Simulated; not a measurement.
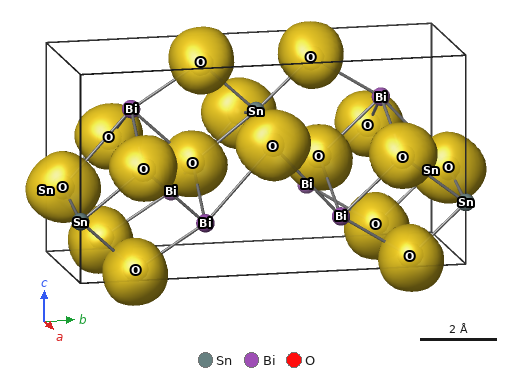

The picture shows: SnBi₂O₅. Isosurface of the ELF at 0.65 (yellow), seen slightly off an axis. Only the valence region is drawn (cores and ρ < 0.01 e/Å³ removed). Sticks mark near contacts.

Space group Pmmn; a generated structure, not necessarily the stable one; not relaxed (largest force 0.3 eV/Å); computed pressure about −5 GPa in this cell.

Computed with DFT r2SCAN, scalar-relativistic, plane waves, PAW.

**Where are the electrons localised?**

The ELF exceeds this value in ten regions wrapped around O (the valence shell of each), counted in one cell of 16 atoms. Regions shared between cells count once.

Values along some short contacts:
Sn–O (2.06 Å): the ELF peaks at about 0.80 in the valence shell of O, 0.6 Å from its nucleus, and is about 0.25 at the midpoint: no shared electron pair shows on this line. Bi–O (2.24 Å): the ELF peaks at about 0.80 in the valence shell of O, 0.6 Å from its nucleus, and drops to about 0.25 between the two atoms (no shared electron pair shows on this line).

Run time: the r2SCAN single point behind this (16 atoms in its input) needed 7.1 min of wall time on one thread of Intel Xeon 6975P-C (Granite Rapids), with a peak memory of 2.2 GiB. The host was shared with other jobs. The program was a development build.
